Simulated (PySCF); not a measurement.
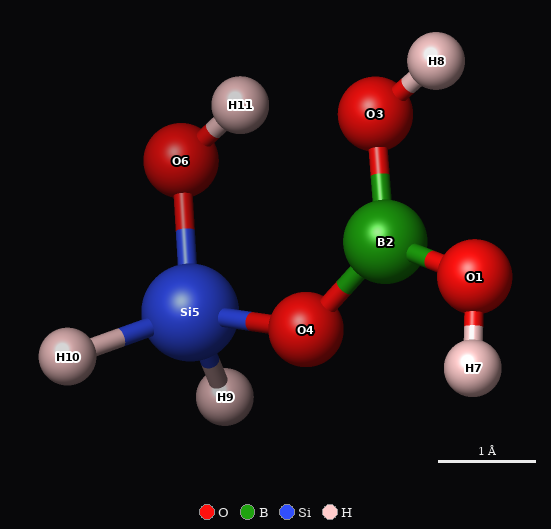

Fig. 1: The structure as given in the input (ball-and-stick view, seen at a tilt; atoms are numbered from 1 in the order of the input).

## Run report: BSiH$_{5}$O$_{4}$, core-level calculation

BSiH$_{5}$O$_{4}$, computed with delta-SCF UKS SCAN, pcX-2 on the ionised atom, pcseg-1 elsewhere, spin-free X2C (PySCF 2.14.0).

Figures and captions count atoms from 1; the log counts them from 0 in places.

The program's output
```
ground state, core basis on atom 0 (O), 144 functions
  cycle   1  E = -618.82491545  |g| = 1.25e+00
  cycle   2  E = -618.33717917  |g| = 2.04e+00
  cycle   3  E = -619.09591797  |g| = 1.42e-01
  cycle   4  E = -619.09847047  |g| = 9.25e-02
  cycle   5  E = -619.09999726  |g| = 1.19e-02
  cycle   6  E = -619.10001391  |g| = 8.16e-03
  cycle   7  E = -619.10002594  |g| = 3.08e-03
  cycle   8  E = -619.10002719  |g| = 3.72e-04
  E(ground) = -619.14523516 Eh
hole in O 1s of atom 0
  cycle   1  E = -598.47714066  |g| = 2.21e+00
  cycle   2  E = -596.13055029  |g| = 2.60e+00
[... 67 cycles left out ...]
  cycle   1  E = -598.51173818  |g| = 2.22e+00
  cycle   2  E = -598.13978178  |g| = 2.14e+00
  cycle   3  E = -599.26879754  |g| = 4.17e-01
  cycle   4  E = -599.28800850  |g| = 2.97e-01
  cycle   5  E = -599.32009362  |g| = 5.71e-02
  cycle   6  E = -599.32088414  |g| = 3.35e-02
  cycle   7  E = -599.32128782  |g| = 4.91e-03
  cycle   8  E = -599.32129767  |g| = 1.65e-03
  cycle   9  E = -599.32129794  |g| = 8.77e-04
  cycle  10  E = -599.32129833  |g| = 4.65e-04
  E(ion) = -599.36655650 Eh   <S^2> = 0.7613   hole on atom = 1.000   binding energy = 538.296 eV
```

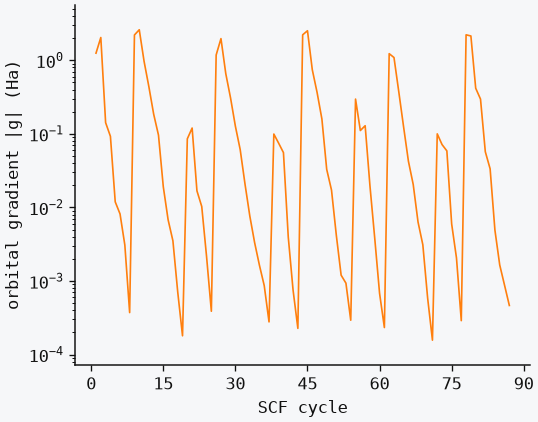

Fig. 2: Convergence of the self-consistent field: orbital gradient |g| against the SCF cycle. All cycles printed in the log are drawn one after another.

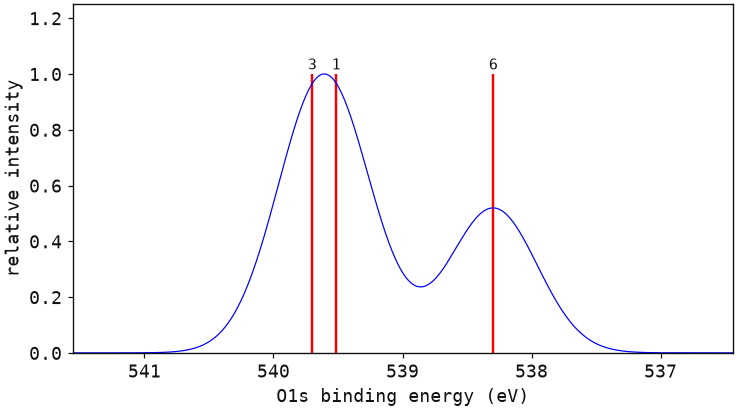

Fig. 3: O1s binding energies by ΔSCF of the atoms computed, labelled by atom number, with a Gaussian envelope of 0.8 eV full width. They run from 538.30 eV (atom 6) to 539.70 eV (atom 3).

This output came from the following input.

The input
```
{"job": {"kind": "xps", "holes": 5}, "charge": 0, "multiplicity": 1}
O     -1.583769     0.214546    -1.858052
B     -0.733505    -0.098957    -0.843249
O     -0.541728    -1.422286    -0.522103
O     -0.071336     0.859958    -0.144061
Si     1.024979     0.747290     1.122773
O      1.306820    -0.837513     1.480711
H     -1.636177     1.166428    -1.990815
H     -1.058498    -2.011899    -1.080080
H      2.275474     1.424210     0.685332
H      0.431259     1.466576     2.282494
H      0.779550    -1.446649     0.940732
```

The first line tells a small driver script what to run in PySCF; the rest is the geometry in Å.

Launch command:
```bash
OMP_NUM_THREADS=1 python <driver script> task.json out
```

Results in brief

| quantity | value |
| --- | --- |
| outcome | converged |
| hardware | 1 CPU thread, shared host |
| wall time | 36 s |
| peak memory | 0.53 GiB |

Hardware: one thread of Intel Xeon Platinum 8259CL. The machine was shared with other jobs.
